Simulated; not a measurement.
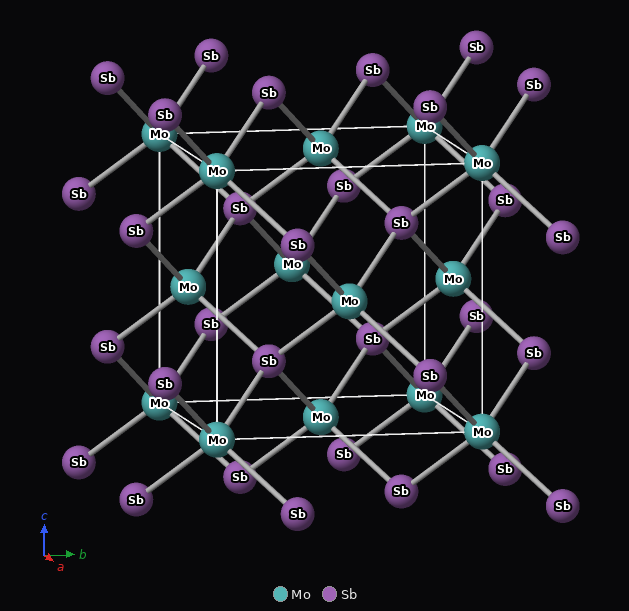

This ball-and-stick model is shown slightly off an axis. The wireframe shows the conventional unit cell. Bonded atoms from the next cells complete the picture.

SbMo, zinc blende (sphalerite type), space group F-43m (No. 216), a = 6.125 Å, b = 6.125 Å, c = 6.125 Å, α = 90.00°, β = 90.00°, γ = 90.00°. Its origin is a structure type filled with these elements by a generator (whether the compound takes this form wasn't checked). Earlier steps of the study, as a rule a relaxation of our own, may have changed the cell and positions, so they can lie some per cent off the listed ones. The program was used for an electronic-structure calculation on it.

This one geometry was computed with an electronic-structure code (DFT, plane waves, PAW) at five levels of theory: LDA, r2SCAN, PBE, PBE with spin-orbit coupling and PBEsol.

> Which level gives the highest pressure at this volume, and what does that say about its equilibrium volume?

Highest: PBE (0.0 GPa) and PBE with spin-orbit coupling (0.0 GPa), which points to the largest equilibrium volume. Lowest, with the smallest volume: LDA (-5.0 GPa). Levels within 0.5 GPa of each other can't be told apart.

> How does the band gap change with the level of theory?

All levels give a metal.

> Collect the results in a table.

| level | cutoff (eV) | k-mesh of the run's cell | gap (eV) | pressure (GPa) |
| --- | --- | --- | --- | --- |
| LDA | 420 | 10×10×10 | metal | -5.0 |
| r2SCAN | 500 | 10×10×10 | metal | -1.2 |
| PBE | 420 | 10×10×10 | metal | 0.0 |
| PBE with spin-orbit coupling | 420 | 10×10×10 | metal | 0.0 |
| PBEsol | 420 | 10×10×10 | metal | -3.2 |

Gaps are taken on the k-mesh, the band path or extra points of each run.

Wall time of the runs with 2 atoms in the input: LDA single point, 2.8 s; PBEsol single point, 2.9 s; r2SCAN single point, 8.3 s; PBE single point with spin-orbit coupling, 18 s; PBE single point, 22 s. They ran on 2 threads of Arm Neoverse V1. Launch command: `dft run input.yaml --threads 2 --pin off --max-ram 2662MiB --backend cpu --events-out ev --progress --plain --runs-dir out`. The times give a sense of scale, and aren't a controlled comparison. The hosts were shared with other jobs. The program was a development build.
